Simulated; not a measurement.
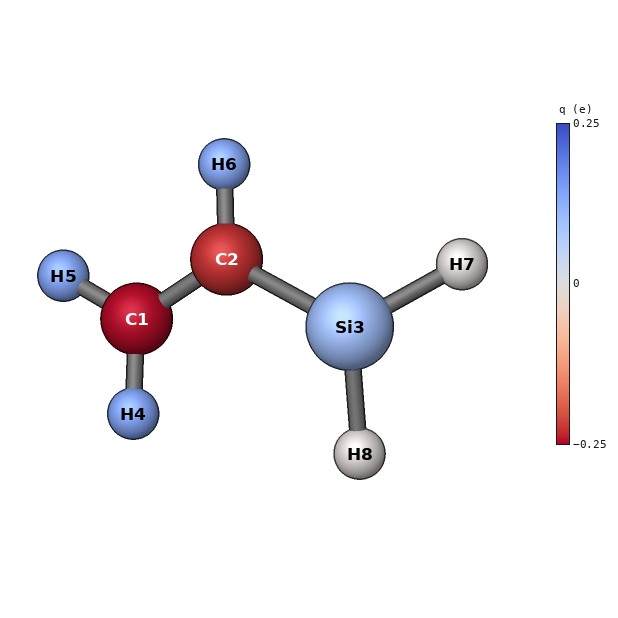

Atoms are coloured by their Mulliken charges. The species is neutral and a spin doublet. The computed structure is the end point of a PBE0-D4/def2-TZVP optimisation. No frequency run is at hand to confirm it as a minimum. Level of theory: UKS PBE0-D4/def2-TZVP.

Give the Mulliken charges atom by atom.

```
atom  value (e)
  C1      −0.25
  C2      −0.23
 Si3       0.09
  H4       0.13
  H5       0.13
  H6       0.13
  H7       0.00
  H8      −0.01
```

Mulliken values depend strongly on the basis set and can even reverse the polarity of a bond.

The PBE0-D4/def2-TZVP run behind this (8 atoms in its input) needed 13 s of wall time on 2 threads of Intel Xeon 6975P-C. The host was shared with other jobs. The program was a development build.
